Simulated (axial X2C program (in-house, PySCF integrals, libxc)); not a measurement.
# Relativistic diatomic calculation for TcNa⁺

TcNa⁺, single determinant with Ω = 5/2. Computed at this level: PBE0, two-component X2C with atomic mean-field Coulomb and Gaunt terms, Tc dyall-cv3z, Na dyall-cv3z (cores contracted) (axial X2C program (in-house, PySCF integrals, libxc)).

**Summary**

- outcome: converged
- bond length rₑ: 3.163 Å
- ωₑ: 143.5 cm⁻¹
- energy at the minimum: −4445.51678 hartree
- depth below the fragments: 1.04 eV
- hardware: 1 thread of Intel Xeon (Sapphire Rapids), 16 GiB of memory available, shared host
- wall time: 4.9 s
- peak memory: 1 GiB

**Remarks**

Caveats: 5 of the 10 points asked for were kept.

**Input file**
```
{"zs": [43, 11], "q": 1, "bas": ["dyall-cv3z", "dyall-cv3z"], "levels": ["PBE0", "HF", "PBE"], "cc": true, "r0": 2.83, "thr": -2.0, "nmax": 90, "npts": 10, "nst": 2, "ntry": 6}
```

The line is the task of a batch: nuclear charges, charge, bases, the levels to run, a first guess of the distance and further settings. This report covers PBE0 with spin-orbit coupling. The log is that of the reference distance 3.169 Å, started from orbitals converged before.

Launched within a batch (the task file carries these settings):
```bash
python <driver script> task.json out
```

**Output**
```
two-component X2C + atomic mean field  PBE0
basis functions 222  fitting functions 995  grid points 5087
iter        total energy     max residual
   1      -4445.516786230     7.56e-05
   2      -4445.516786254     2.03e-05
   3      -4445.516786267     4.19e-05
   4      -4445.516786269     9.24e-06
converged
one-electron -6279.50445352  Coulomb 1900.67268452  exact exchange -35.32923459  xc functional -108.26108332  nuclear repulsion 78.98416559  atomic mean-field constant -2.07886496
```

**The points of the curve**

```csv
R (Å),E (hartree),"dipole (D; origin at the first atom, positive when the second is positive)",highest filled (eV),lowest empty (eV)
2.979,−4445.515739,9.05,−9.85,−6.86
3.074,−4445.516554,9.43,−9.77,−6.80
3.169,−4445.516786,9.82,−9.68,−6.75
3.280,−4445.516455,10.30,−9.57,−6.70
3.391,−4445.515679,10.79,−9.47,−6.64
```

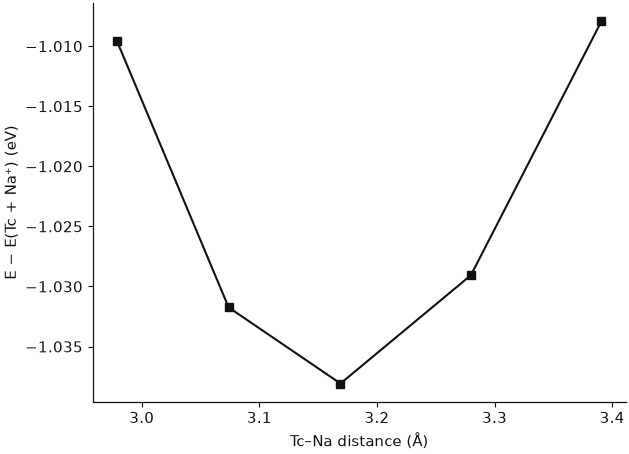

Figure 1. Energy at 5 bond lengths, for one set of occupations held fixed; the line joins the points. A polynomial of degree 3 through 5 points gives rₑ = 3.163 Å, ωₑ = 143.5 cm⁻¹ and Bₑ = 0.09035 cm⁻¹. The minimum lies 1.04 eV below Tc + Na⁺, each computed as one determinant at the same level.

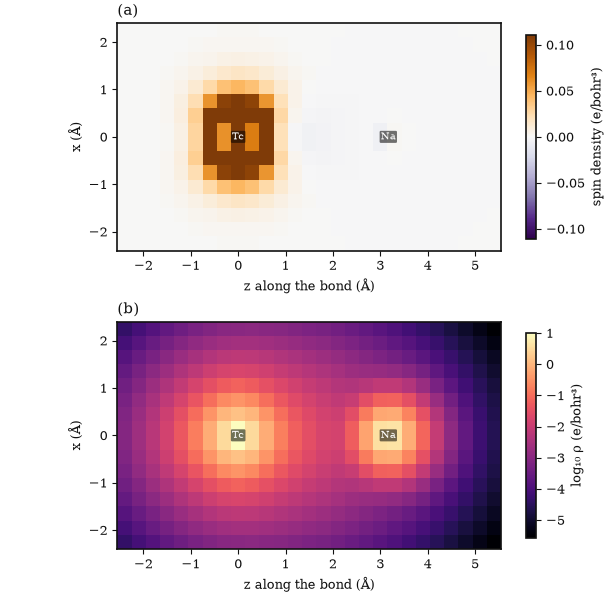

Figure 2. (a) spin density; (b) electron density on a logarithmic scale, in a plane that holds the axis, at 3.17 Å, on points 0.3 Å apart (one half computed, the other mirrored); the structure near the nuclei is finer than these points.

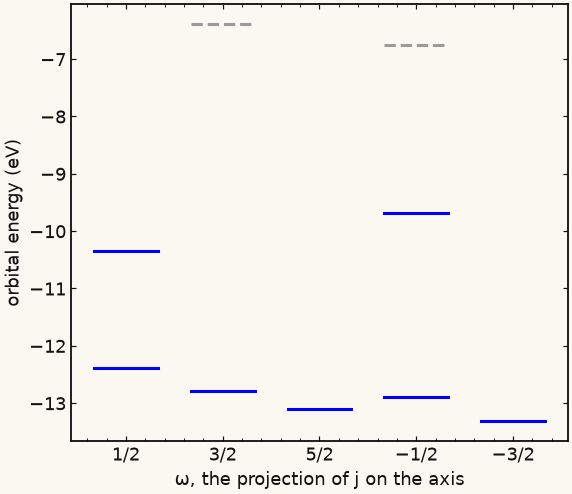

Figure 3. Orbital energies near the frontier at 3.17 Å, filled (solid) and empty (dashed). The highest filled spinor (−1/2; 51 % Tc d, 22 % Tc s) lies at −9.68 eV, the lowest empty one (−1/2; 47 % Tc d, 28 % Tc s) at −6.75 eV.
